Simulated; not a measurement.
# What other settings do to the phonons of SbP (model cell, started as NiAs type)

Aim: a phonon run on SbP (model cell, started as NiAs type) at the usual settings, then tests of other inputs against it.

Method: DFT r2SCAN, scalar-relativistic, plane waves, PAW.

The structure was built from a prototype and need not be the compound's stable phase.

## Step 1: Starting point

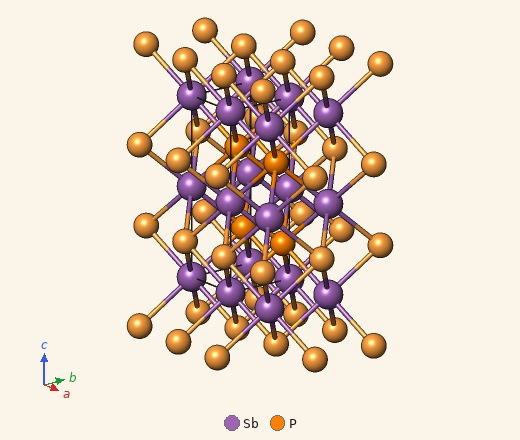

The cell as given, slightly off an axis (antimony purple, phosphorus orange). 2×1×1 cells are drawn. Some periodic images of atoms are drawn too.

## Step 2: Modes at Γ

The cell comes from relaxations at this level that are not shown. The zone centre comes first: it holds the modes that light can see, as far as symmetry allows. No field response is asked, since the mesh shows no gap.

input.yaml

```yaml
crystal:
  lattice:
    - [3.8101862182, 2.9157e-06, 0.0]
    - [-1.9050956341, 3.2997166003, 0.0]
    - [0.0, 0.0, 7.137504629]
  atoms:
    - { symbol: Sb, position: [0.0, 0.0, 0.0] }
    - { symbol: Sb, position: [0.0, 0.0, 0.5] }
    - { symbol: P, position: [0.3333333333, 0.6666666667, 0.25] }
    - { symbol: P, position: [0.6666666667, 0.3333333333, 0.75] }
kpoints:
  mp_grid: { grid: [12, 12, 6] }
hamiltonian:
  xc: r2scan
scf:
  occupations: { method: methfessel_paxton, width: 0.2 }
output:
  eigenvalues: true
phonons:
  method: dfpt
```

Launch:

```console
$ dft run input.yaml --threads 4 --pin off --max-ram 7168MiB --backend cpu --events-out ev --progress --plain --runs-dir out
```

Numbers of over 12 decimals in the logs are rounded to 6 here.

Output:

```text
Engine: dft, aarch64-unknown-linux-gnu
Pseudopotentials: kind: paw
Pseudopotential: Sb, paw, valence charge 15, recommended cutoff 500 eV (meta_gga), Sb.paw
Pseudopotential: P, paw, valence charge 5, recommended cutoff 500 eV (meta_gga), P.paw
Functional definition: r2SCAN
  parameter k0 = 0.174
  parameter k1 = 0.065
  parameter a1 = 4.9479
  exchange = r2scan_x(k0 = k0, k1 = k1, a1 = a1)
  correlation = r2scan_c
Crystal: 4 atoms, lattice volume = 89.737 Å³
Basis set: ecut = 500 eV, 2229 PW (Γ), exchange–correlation on 150×150×270 points (125 copies of the dense FFT grid, shifted against one another)
Bands: 24, of which v1, the nominal top of the filled ones, is band 20 counted from 1 (19 counted from 0)
Symmetry: 24 space group operations
k-points: 242 of 864 (irreducible under 2 space group operations, time reversal used)
Non-local potential: Sb, projectors of the file, l = 0: 2, l = 1: 2, l = 2: 2, l = 3: 2
Non-local potential: P, projectors of the file, l = 0: 2, l = 1: 2, l = 2: 2
PAW form: soft (Blöchl's): semilocal exchange-correlation on the pseudo side does not see the compensation charge
PAW frozen core: Sb, regenerated for the run's functional (the file was generated under x = pbe(κ = 0.804, μ = 0.219515), c = pbe(β = 0.066725))
PAW frozen core: P, regenerated for the run's functional (the file was generated under x = pbe(κ = 0.804, μ = 0.219515), c = pbe(β = 0.066725))
PAW one-centre angular grid: Sb, 590 points (default); XC on 160 Gauss nodes
PAW one-centre angular grid: P, 302 points (default); XC on 160 Gauss nodes
Initial density: superposition of atomic densities (neutral atoms: chi_scale 0, normalization atom), corrected by the library's trained network
Initial wavefunctions: pseudopotential atomic-orbital guess
Functional: x = r2scan, c = r2scan; τ floored in thin density (d = 2e-4 eV/Å³)
SCF iter   1: F=—  HF=-14515.342781 eV  |F-HF|=—  |Δ(HF+E_count)|=         —  Δρ=5.18e-3  dr2=1.64e-2  dr2_τ=4.34e-3  ethr=1.77e-3  ⟨swp⟩=6.6  Hψ=28202  notcnv=0
preconditioner: auto → Kerker (q_TF=auto, 2.385 Å⁻¹)  [metal: Δε(μ)=0.058 eV  Ē_g=8.160 eV  σ=0.200 eV  W_gap=0.24  n_scr=22 (ndim 8)  ℏωp=17.5 eV  f_vac=0.000  D(μ)=1.24/eV (n_scr^D=2)]
SCF iter   2: F=—  HF=-14515.377526 eV  |F-HF|=—  |Δ(HF+E_count)|=   3.47e-2  S|Δr|=    0.00e0  Δρ=2.49e-3  dr2=3.03e-3  dr2_τ=1.69e-4  ethr=4.10e-5  ⟨swp⟩=2.3  Hψ=13076  notcnv=0
SCF iter   3: F=—  HF=-14515.378416 eV  |F-HF|=—  |Δ(HF+E_count)|=   8.90e-4  S|Δr|=    0.00e0  Δρ=1.02e-3  dr2=5.88e-4  dr2_τ=2.45e-5  ethr=7.57e-6  ⟨swp⟩=1.5  Hψ=6107  notcnv=0
SCF iter   4: F=—  HF=-14515.378582 eV  |F-HF|=—  |Δ(HF+E_count)|=   1.67e-4  S|Δr|=    0.00e0  Δρ=1.56e-4  dr2=2.18e-5  dr2_τ=1.57e-6  ethr=1.47e-6  ⟨swp⟩=2.9  Hψ=8824  notcnv=0
SCF iter   5: F=—  HF=-14515.378586 eV  |F-HF|=—  |Δ(HF+E_count)|=   3.61e-6  S|Δr|=    0.00e0  Δρ=6.00e-5  dr2=3.90e-6  dr2_τ=2.96e-8  ethr=5.45e-8  ⟨swp⟩=2.6  Hψ=8249  notcnv=0
SCF iter   6: F=—  HF=-14515.378586 eV  |F-HF|=—  |Δ(HF+E_count)|=   8.67e-8  S|Δr|=    0.00e0  Δρ=8.98e-6  dr2=9.39e-8  dr2_τ=2.74e-8  ethr=9.76e-9  ⟨swp⟩=2.0  Hψ=8098  notcnv=0
SCF iter   7: F=—  HF=-14515.378586 eV  |F-HF|=—  |Δ(HF+E_count)|=   1.54e-8  S|Δr|=    0.00e0  Δρ=3.53e-6  dr2=1.48e-8  dr2_τ=3.14e-10  ethr=2.35e-10  ⟨swp⟩=2.1  Hψ=8451  notcnv=0
SCF iter   8: F=—  HF=-14515.378586 eV  |F-HF|=—  |Δ(HF+E_count)|=  1.93e-10  S|Δr|=    0.00e0  Δρ=5.93e-7  dr2=4.91e-10  dr2_τ=1.18e-11  ethr=3.69e-11  ⟨swp⟩=2.3  Hψ=10750  notcnv=0
SCF iter   9: F=—  HF=-14515.378586 eV  |F-HF|=—  |Δ(HF+E_count)|=  9.28e-11  S|Δr|=    0.00e0  Δρ=1.95e-7  dr2=3.23e-11  dr2_τ=3.44e-13  ethr=1.23e-12  ⟨swp⟩=2.2  Hψ=8259  notcnv=0
SCF iter  10: F=-14515.378586 eV  HF=-14515.378586 eV  |F-HF|=1.09e-11  |Δ(HF+E_count)|=  1.29e-10  S|Δr|=    0.00e0  Δρ=3.01e-8  dr2=7.77e-13  dr2_τ=3.59e-14  ethr=1.00e-12  ⟨swp⟩=9.6  Hψ=34452  notcnv=0
SCF 1 converged in 10 iterations: F = -14515.378586 eV  dr2 = 7.77e-13
  greatest PAW one-centre occupation: 0.994 electrons in one spin orbital (limit 2), on the Sb atom at site 0 (counted from 0), in its partial waves of l = 2
DFPT response loops at Γ: preconditioner auto → Kerker (q_TF=auto, 2.385 Å⁻¹) (partly filled bands, converged f_vac=0.000); β = 1.00, the filter's whole step (`scf.mixing.beta` (0.50) is not read by the response loops under this deck's `scf.mixing.preconditioner`; to damp them name `kerker` or `kerker_dos`, under which they read `scf.mixing.beta`, and type it under 1.00, their step now; both keys bind the ground state too); Broyden in place of MSR1
SCF converged after 10 iterations
Stability not checked: this state was not tested for a lower state beside it, because cold or Methfessel-Paxton smearing, or corrected tetrahedra, fill the levels in a way that the test cannot read (fill_not_monotonic; see scf.lower_state_search)
Free energy (F): -14515.378586 eV
Harris-Foulkes:  -14515.378586 eV  (|F-HF|=1.09e-11)
Internal energy: -14515.381162 eV  (E = F + TS)
E sigma→0 (E₀):  -14515.379230 eV
Entropy (-TS):   0.002576 eV (0.644 meV/atom)
Fermi energy:    10.226023 eV
--- Per-component energies (eV) ---
  E_band       = -319.340426
  E_kinetic    = 549.443390
  E_local      = -3294.679920  (includes V_loc(G=0)·N_el)
  E_nonlocal   = 791.866434
  E_hartree    = 1487.513917
  E_xc         = -370.318482
  E_vxc        = -334.305790  (∫ρ·V_xc dr)
  E_paw        = -10353.937388  (= ΣΔE_a)
  E_vpaw       = -1026.400889  (= ΣTr[D̂ρ^β])
  E_aug_tail   = -0.000000  (compensation charges beyond the density's cutoff)
  E_vtau       = 19.708480  (kinetic-family band-sum trace: ∫τ·v_τ [+ j·A + Jᵃ·Aᵃ] dr)
  E_ewald      = -3326.099503
  E_core_change = 0.830390  (= ΣΔE_core)
  E_smearing   = 0.002576  (= −TS)
  E_closure    = -0.000000  (closes the sum)
  Σ components = -14515.378586   (vs F -14515.378586, Δ=0.00e0)
--- Band table (eV; the first three rows and the last of 242) ---
  k-point 0: bands = [... 16 lower, 8.4115, 9.4138, 9.4138, 11.0572, 11.9324, 11.9324, 12.7544, 12.8872]
  k-point 1: bands = [... 16 lower, 8.4685, 9.3346, 9.3346, 10.8656, 11.9635, 11.9635, 12.7819, 12.7819]
  k-point 2: bands = [... 16 lower, 8.8124, 9.1281, 9.1281, 10.3830, 12.0732, 12.0732, 12.5370, 12.5370]
  k-point 241: bands = [... 16 lower, 6.3197, 6.3197, 8.7971, 8.7971, 10.1279, 10.1279, 14.0810, 14.0810]
--- Phonons (Γ-DFPT): 4 representative perturbations + reference, on 242 of 864 k-points (Σ response iterations 31) ---
  k mesh reduced under 2 symmetry operations, with k and −k counted as one. Each operation leaves every solved perturbation unchanged. A smaller set is not considered because the functional reads the kinetic-energy density
  ASR residual: 1.885e-4 → 0.000e0 eV/Å²; symmetrization residual: 6.109e-5 eV/Å²
  ASR residual per site (eV/Å²): 6.21e-5 6.21e-5 1.89e-4 1.89e-4
  Γ frequencies (cm⁻¹): -214.99 0.00 0.00 0.00 41.70 41.70 144.41 144.41 185.23 191.80 191.80 217.44
  non-analytic LO–TO correction: not included (Born effective charges unavailable; polar crystals: no LO–TO splitting at Γ)
```

The job ended after 6.3 min (4 threads of Arm Neoverse V1, shared host; peak memory 3.4 GiB).

This step gave:

```yaml
volume_per_atom: 22.43 Å³
gap_on_the_k_mesh: 0 eV
sum_rule_residual_before_enforcement: 1.89e-4 eV/Å²
point_group: 6/mmm
highest_optical_mode_at_the_zone_centre_no_lo_to_term: 217.4 cm⁻¹
lowest_optical_zone_centre_mode: -215.0 cm⁻¹
```

Patterns of degenerate modes are one choice out of their space. Modes at Γ, with each element's share of the kinetic energy (negative means imaginary):

| mode | frequency (cm⁻¹) | symmetry | Sb % | P % |
| --- | --- | --- | --- | --- |
| 1 | -215.0 | A2u | 20 | 80 |
| 2 | 0.0 | acoustic | 80 | 20 |
| 3 | 0.0 | acoustic | 80 | 20 |
| 4 | 0.0 | acoustic | 80 | 20 |
| 5 | 41.7 | E2u | 100 | 0 |
| 6 | 41.7 | E2u | 100 | 0 |
| 7 | 144.4 | E1u | 20 | 80 |
| 8 | 144.4 | E1u | 20 | 80 |
| 9 | 185.2 | B2u | 100 | 0 |
| 10 | 191.8 | E2g | 0 | 100 |
| 11 | 191.8 | E2g | 0 | 100 |
| 12 | 217.4 | B1g | 0 | 100 |

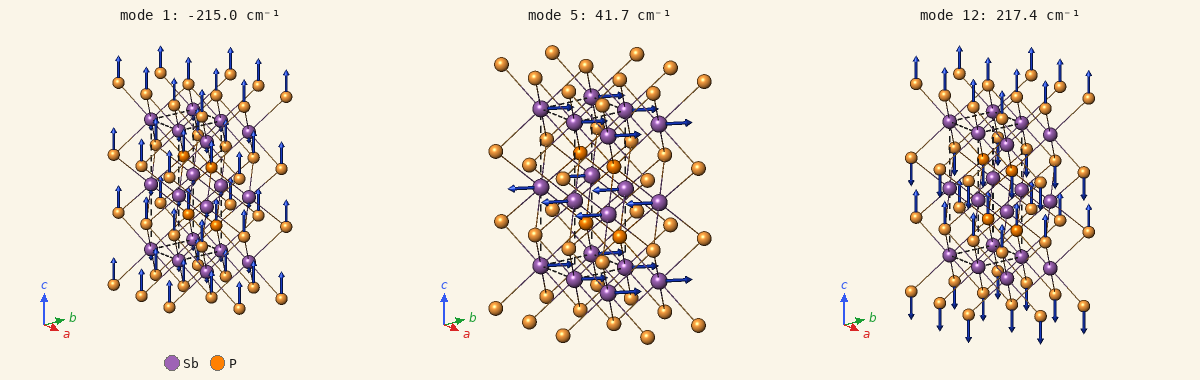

Displacement patterns of modes 1, 5 and 12 at Γ; arrows are exaggerated. 2×1×1 cells are drawn. Some periodic images of atoms are drawn too.

Before it was imposed, the acoustic sum rule was missed by 1.9e-4 eV/Å². Small misses are needed for a sound result but don't prove that mesh and cutoff are converged. The lowest optical mode is imaginary, 215.0i cm⁻¹, so the energy falls along it.

## Step 3: Phonons on a q mesh

The mesh has a single point along some directions, so zone-edge points there are not solved. Linear response on a 2×2×1 q mesh gives force constants as far as a supercell of that size would.

Edit input.yaml of step 2 so:

```diff
@@ -20 +20,9 @@
   method: dfpt
+  qmesh: [2, 2, 1]
+  temperatures: { t_max: 1000, t_step: 50 }
+  qpath:
+    path:
+      - [[0.0, 0.0, 0.0], [0.5, 0.0, 0.0], [0.33333333, 0.33333333, 0.0], [0.0, 0.0, 0.0], [0.0, 0.0, 0.5], [0.5, 0.0, 0.5], [0.33333333, 0.33333333, 0.5], [0.0, 0.0, 0.5]]
+      - [[0.5, 0.0, 0.5], [0.5, 0.0, 0.0]]
+      - [[0.33333333, 0.33333333, 0.5], [0.33333333, 0.33333333, 0.0]]
+    npoints: 10
```

Output:

```text
[...]
Crystal: 4 atoms, lattice volume = 89.737 Å³
Basis set: ecut = 500 eV, 2229 PW (Γ), exchange–correlation on 150×150×270 points (125 copies of the dense FFT grid, shifted against one another)
Bands: 24, of which v1, the nominal top of the filled ones, is band 20 counted from 1 (19 counted from 0)
Symmetry: 24 space group operations
k-points: 242 of 864 (irreducible under 2 space group operations, time reversal used)
[...]
SCF iter   1: F=—  HF=-14515.342781 eV  |F-HF|=—  |Δ(HF+E_count)|=         —  Δρ=5.18e-3  dr2=1.64e-2  dr2_τ=4.34e-3  ethr=1.77e-3  ⟨swp⟩=6.6  Hψ=28202  notcnv=0
[...]
SCF iter  10: F=-14515.378586 eV  HF=-14515.378586 eV  |F-HF|=1.09e-11  |Δ(HF+E_count)|=  1.29e-10  S|Δr|=    0.00e0  Δρ=3.01e-8  dr2=7.77e-13  dr2_τ=3.59e-14  ethr=1.00e-12  ⟨swp⟩=9.6  Hψ=34452  notcnv=0
SCF 1 converged in 10 iterations: F = -14515.378586 eV  dr2 = 7.77e-13
[...]
phonons: the bands overlap, so this run is a metal and interpolates without the dipole-dipole term. If the crystal is really an insulator or semiconductor, its LO-TO splitting is missing
[...]
NSCF: frozen V_eff on 76 k-points
[...]
SCF converged after 10 iterations
[...]
Free energy (F): -14515.378586 eV
[...]
Internal energy: -14515.381162 eV  (E = F + TS)
E sigma→0 (E₀):  -14515.379230 eV
Entropy (-TS):   0.002576 eV (0.644 meV/atom)
Fermi energy:    10.226023 eV
[...]
--- Band table (eV; the first three rows and the last of 242) ---
  k-point 0: bands = [... 16 lower, 8.4115, 9.4138, 9.4138, 11.0572, 11.9324, 11.9324, 12.7544, 12.8872]
  k-point 1: bands = [... 16 lower, 8.4685, 9.3346, 9.3346, 10.8656, 11.9635, 11.9635, 12.7819, 12.7819]
  k-point 2: bands = [... 16 lower, 8.8124, 9.1281, 9.1281, 10.3830, 12.0732, 12.0732, 12.5370, 12.5370]
  k-point 241: bands = [... 16 lower, 6.3197, 6.3197, 8.7971, 8.7971, 10.1279, 10.1279, 14.0810, 14.0810]
[...]
ASR residual: 1.885e-4 → 0.000e0 eV/Å²; symmetrization residual: 6.109e-5 eV/Å²
  ASR residual per site (eV/Å²): 6.21e-5 6.21e-5 1.89e-4 1.89e-4
[...]
--- Phonons (arbitrary-q DFPT): 2 irreducible q on the 2×2×1 mesh ---
  q = [0.0000, 0.0000, 0.0000] (star 1, of the zone-centre solve; hermiticity 1.25e-5, symmetrization 6.25e-6): -214.99 -0.00 0.00 0.00 41.70 41.70 144.41 144.41 185.23 191.80 191.80 217.44
  q = [0.0000, -0.5000, 0.0000] (star 3, 6 solved perturbations in 1878 linear systems a pass and spin channel, the states on 436 of 864 k-point pairs; hermiticity 8.25e-6, symmetrization 8.44e-9): -169.39 31.26 49.72 82.99 95.06 99.62 145.95 148.55 194.10 209.82 215.59 225.68
  sum rule: each row above includes the acoustic sum rule's correction from the zone centre's row sums; it moved no ω² by more than (1.29 cm⁻¹)²
  mesh force constants: q→R imaginary residual 2.63e-17; ASR residual 1.885e-4 → 0.000e0 eV/Å²; symmetrization residual 4.441e-15 eV/Å²
  interpolated dispersion: 93 rows × 12 modes
  density of states and harmonic sums: on the 20×20×9 q-mesh, interpolated from the force constants of a 2×2×1 supercell (no non-analytic term)
  largest difference from the sums on the solved wave vectors: F 1.26e-1 eV, S 1.82e-4 and C_V 6.68e-5 eV/K
  zero-point energy: 0.087591 eV/cell   skipped modes (ω ≤ 0): 245, of them read as no rigid motion or as one in doubt: 242 (1.098e0 modes/cell left out, lowest -214.99 cm⁻¹)   left out of the sums: 9.16e-2 of the cell's modes: C_V's classical limit lies that fraction below 3 k_B per atom; for a crystal, a wire or a layer, F and S can be off by more, and a phonons.interpolated_qmesh denser along its periods is the remedy for the sampling
```

Run time: 19 min. Hardware: 4 threads; peak memory 4.1 GiB.

This step gave:

```yaml
lowest_mode_on_the_q_mesh_acoustic_modes_at_gamma_apart: -215.0 cm⁻¹
highest_frequency_at_a_solved_wavevector_no_lo_to_term_at_gamma: 225.7 cm⁻¹
```

Frequencies (cm⁻¹) solved at each irreducible wavevector; negative means imaginary. Frequencies by wavevector, by row:

| q in reciprocal lattice units | star | mode 1 | mode 2 | mode 3 | mode 4 | mode 10 | mode 11 | mode 12 |
| --- | --- | --- | --- | --- | --- | --- | --- | --- |
| 0 0 0 | 1 | -215 | 0 | 0 | 0 | 191.8 | 191.8 | 217.4 |
| 0 -0.5 0 | 3 | -169.4 | 31.3 | 49.7 | 83 | 209.8 | 215.6 | 225.7 |

Symmetry leaves 2 wavevectors to solve. The lowest mode among them, the acoustic zeros apart, lies at Γ and is imaginary, 215.0i cm⁻¹, so the energy falls along it.

## Step 4: Test: SCF threshold 0.001 eV

The change under test: SCF threshold 0.001 eV. Left out, the threshold of a response run is 1e-10 eV or tighter, since second derivatives need a tighter ground state than energies do; the typed value is looser. Against the base run the input also has a cap on SCF iterations.

Edit input.yaml of step 3 so:

```diff
@@ -16,2 +16,4 @@
   occupations: { method: methfessel_paxton, width: 0.2 }
+  max_iter: 70
+  convergence: { dr2_threshold: 0.001 }
 output:
```

Output:

```text
Engine: dft, aarch64-unknown-linux-gnu
Pseudopotentials: kind: paw
Pseudopotential: Sb, paw, valence charge 15, recommended cutoff 500 eV (meta_gga), Sb.paw
Pseudopotential: P, paw, valence charge 5, recommended cutoff 500 eV (meta_gga), P.paw
Functional definition: r2SCAN
  parameter k0 = 0.174
  parameter k1 = 0.065
  parameter a1 = 4.9479
  exchange = r2scan_x(k0 = k0, k1 = k1, a1 = a1)
  correlation = r2scan_c
Crystal: 4 atoms, lattice volume = 89.737 Å³
Basis set: ecut = 500 eV, 2229 PW (Γ), exchange–correlation on 150×150×270 points (125 copies of the dense FFT grid, shifted against one another)
Bands: 24, of which v1, the nominal top of the filled ones, is band 20 counted from 1 (19 counted from 0)
Symmetry: 24 space group operations
k-points: 242 of 864 (irreducible under 2 space group operations, time reversal used)
Non-local potential: Sb, projectors of the file, l = 0: 2, l = 1: 2, l = 2: 2, l = 3: 2
Non-local potential: P, projectors of the file, l = 0: 2, l = 1: 2, l = 2: 2
PAW form: soft (Blöchl's): semilocal exchange-correlation on the pseudo side does not see the compensation charge
PAW frozen core: Sb, regenerated for the run's functional (the file was generated under x = pbe(κ = 0.804, μ = 0.219515), c = pbe(β = 0.066725))
PAW frozen core: P, regenerated for the run's functional (the file was generated under x = pbe(κ = 0.804, μ = 0.219515), c = pbe(β = 0.066725))
PAW one-centre angular grid: Sb, 590 points (default); XC on 160 Gauss nodes
PAW one-centre angular grid: P, 302 points (default); XC on 160 Gauss nodes
Initial density: superposition of atomic densities (neutral atoms: chi_scale 0, normalization atom), corrected by the library's trained network
Initial wavefunctions: pseudopotential atomic-orbital guess
Functional: x = r2scan, c = r2scan; τ floored in thin density (d = 2e-4 eV/Å³)
SCF iter   1: F=—  HF=-14515.342784 eV  |F-HF|=—  |Δ(HF+E_count)|=         —  Δρ=5.18e-3  dr2=1.64e-2  dr2_τ=4.34e-3  ethr=1.77e-3  ⟨swp⟩=6.6  Hψ=28202  notcnv=0
preconditioner: auto → Kerker (q_TF=auto, 2.385 Å⁻¹)  [metal: Δε(μ)=0.058 eV  Ē_g=8.160 eV  σ=0.200 eV  W_gap=0.24  n_scr=22 (ndim 8)  ℏωp=17.5 eV  f_vac=0.000  D(μ)=1.24/eV (n_scr^D=2)]
SCF iter   2: F=—  HF=-14515.377526 eV  |F-HF|=—  |Δ(HF+E_count)|=   3.47e-2  S|Δr|=    0.00e0  Δρ=2.48e-3  dr2=3.03e-3  dr2_τ=1.69e-4  ethr=4.10e-5  ⟨swp⟩=2.3  Hψ=13062  notcnv=0
SCF iter   3: F=—  HF=-14515.378415 eV  |F-HF|=—  |Δ(HF+E_count)|=   8.90e-4  S|Δr|=    0.00e0  Δρ=1.02e-3  dr2=5.89e-4  dr2_τ=2.45e-5  ethr=7.57e-6  ⟨swp⟩=1.5  Hψ=6095  notcnv=0
SCF iter   4: F=—  HF=-14515.378583 eV  |F-HF|=—  |Δ(HF+E_count)|=   1.67e-4  S|Δr|=    0.00e0  Δρ=1.56e-4  dr2=2.18e-5  dr2_τ=1.58e-6  ethr=1.47e-6  ⟨swp⟩=2.9  Hψ=8823  notcnv=0
SCF iter   5: F=-14515.378585 eV  HF=-14515.378586 eV  |F-HF|=7.49e-7  |Δ(HF+E_count)|=   3.31e-6  S|Δr|=    0.00e0  Δρ=6.02e-5  dr2=3.94e-6  dr2_τ=2.99e-8  ethr=5.45e-8  ⟨swp⟩=15.2  Hψ=58867  notcnv=0
SCF 1 converged in 5 iterations: F = -14515.378585 eV  dr2 = 3.94e-6
  Residual-converged pass: ⟨swp⟩=1.0  Hψ=6786  notcnv=0  max |occ|·‖R‖ = 7.1e-9 eV (tolerance 1.0e-8 eV)  dr2=3.94e-6  dr2_τ=2.99e-8  dr2_onsite=1.62e-7  max |Δocc| = 3.1e-10
[...]
phonons: the bands overlap, so this run is a metal and interpolates without the dipole-dipole term. If the crystal is really an insulator or semiconductor, its LO-TO splitting is missing
DFPT response loops at Γ: preconditioner auto → Kerker (q_TF=auto, 2.385 Å⁻¹) (partly filled bands, converged f_vac=0.000); β = 1.00, the filter's whole step (`scf.mixing.beta` (0.50) is not read by the response loops under this deck's `scf.mixing.preconditioner`; to damp them name `kerker` or `kerker_dos`, under which they read `scf.mixing.beta`, and type it under 1.00, their step now; both keys bind the ground state too); Broyden in place of MSR1
```

Run time: 4.8 min. Hardware: 4 threads; peak memory 3.4 GiB.

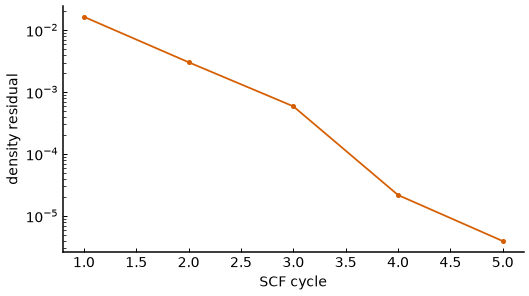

Residual by cycle in this run.

The run was cut off at its time limit.

After 5 cycles the residual stands at 3.9e-6.

The fault put into the input: an SCF threshold too loose for phonons.

(Continued in part 2 of 2.)

[Logs are printed without paths, hosts, clocks, repeated set-up lines and the standing remarks that a program may print on its own settings, such as how far it seeks lower states.]

[Hosts, paths, dates, database ids (printed as entryN), source tags and the programs' standing remarks are cut or masked in the printed files.]
